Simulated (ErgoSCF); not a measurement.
**OH− (hydroxide), run twice**

Wanted: a single-point energy of OH− (hydroxide), UBLYP/jorge-DZP.

The calculation is run with ErgoSCF 3.8.

6 further runs of the same task are left out: 4 that didn't finish, 2 set aside as unsound or not needed.

### 1 The structure to begin with

OH− has 2 atoms, charge -1, and is taken as a singlet. As SMILES, `[OH-]`. Geometry: relaxed at PBE0-D4/def2-TZVPD.

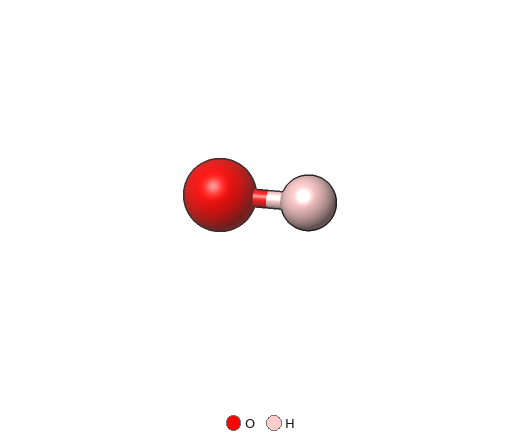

The structure, seen from a chosen angle (oxygen red, hydrogen pink).

### 2 The input as first written

Input file input.xyz:

```xyz
2
HO
O      0.411800    -0.131800     0.212500
H     -0.411800     0.131800    -0.212500
```

Launch:

```console
$ ergo -m input.xyz -e 'set_nthreads(1)' -e 'scf.max_number_of_iterations = 93' -e 'scf.use_diagonalization = 1' -e 'charge = -1' -e 'basis = "ojrge-DZP"' -e 'XC.type = "Turbo"' -e 'tmpdir = "."' -e 'scf.starting_guess_disturbance = 0.1' -e 'scf.force_unrestricted = 1' -e 'scf.output_mulliken_pop = 1' -e 'scf.convergence_threshold = 1e-06' -e 'run "BLYP"'
```

Output:

```text
INMA ERGO version 3.8
INMA  max_number_of_iterations := 93
INMA  use_diagonalization := 1
INMA  charge := -1
INMA  basis := ojrge-DZP
INMA Basis really set to ojrge-DZP
INMA  type := Turbo
INMA  starting_guess_disturbance := 0.1
INMA  force_unrestricted := 1
INMA  output_mulliken_pop := 1
INMA  convergence_threshold := 1e-06
INMA running BLYP
ERIN error opening file 'ojrge-DZP'
ERIN error in read_basisset_file for standard basis set.
ERMA error in basisInfo->add_basisfuncs_for_molecule for main basis set, Basis='ojrge-DZP'
```

On the terminal:

```text
line 1: RUN failed
line 1: Aborted.
```

Wall time 0.38 s (1 thread of Arm Neoverse V1, shared host).

### 3 What went wrong

The input was rejected.

The telling line is `ERMA error in basisInfo->add_basisfuncs_for_molecule for main basis set, Basis='ojrge-DZP'`. Cause: the input names a basis that the program doesn't know. To mend it: basis set jorge-DZP in place of ojrge-DZP.

### 4 Second attempt

Input file geom.xyz:

```xyz
2

O      0.411800    -0.131800     0.212500
H     -0.411800     0.131800    -0.212500
```

The basis set jorge-DZP is read from a file made from the Basis Set Exchange's data (not shown).

Launch:

```console
$ ergo -m geom.xyz -e 'set_nthreads(1)' -e 'scf.output_mulliken_pop = 1' -e 'tmpdir = "."' -e 'basis = "jorge-DZP"' -e 'XC.type = "Turbo"' -e 'scf.max_number_of_iterations = 100' -e 'scf.convergence_threshold = 1e-06' -e 'scf.force_unrestricted = 1' -e 'spin_polarization = 0' -e 'scf.starting_guess_disturbance = 0.1' -e 'scf.use_diagonalization = 1' -e 'charge = -1' -e 'run "BLYP"'
```

Output:

```text
[...]
INDF Weighted mixed functional:
[...]
INSC Energy   1 =        -35.59089779353
[...]
INDE E_LUMO =          0.32973424295
[...]
INSC Energy  26 =        -75.74182109941  ( diff     -0.000000000006651 )
[...]
RESC CONVERGED after  26 iterations.
RESC FINAL ENERGY:        -75.74182109941
RESC FINAL <S2> =          0.00000000001
[...]
INSC SCF: dipole_moment_x [atomic units] =      -1.09129522
INSC SCF: dipole_moment_y [atomic units] =       0.34927810
INSC SCF: dipole_moment_z [atomic units] =      -0.56313885
[...]
```

Wall time 1.2 s (1 thread of Arm Neoverse V1, shared host).

### 5 Results

At UBLYP/jorge-DZP:

| quantity | value |
| --- | --- |
| total energy | -75.74182 Eh |
